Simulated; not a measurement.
# 1T-BiSI bilayer, like faces together: electron bands

1T-BiSI bilayer, like faces together, a = 4.081 Å in the plane. The plot shows bands taken from a PBEsol calculation by the program (a plane-wave cutoff of 420 eV and 12 × 12 × 1 k-points). Zero is the top of the valence band.

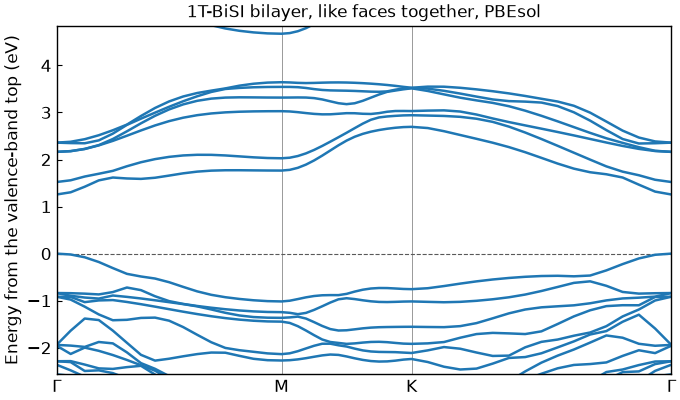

Both band edges lie at Γ on this path. The smallest gap on the path, 1.26 eV, is a vertical one to within 0.01 eV. PBEsol as a rule gives too small a gap, so the measured one is probably larger. Spin–orbit coupling is left out.

Run time: 57 s on 4 threads of Arm Neoverse N1, shared host (SCF, bands and DOS, PBEsol-D3(BJ), BiSI, 6 atoms, k-mesh 12×12×1, cutoff 420 eV).
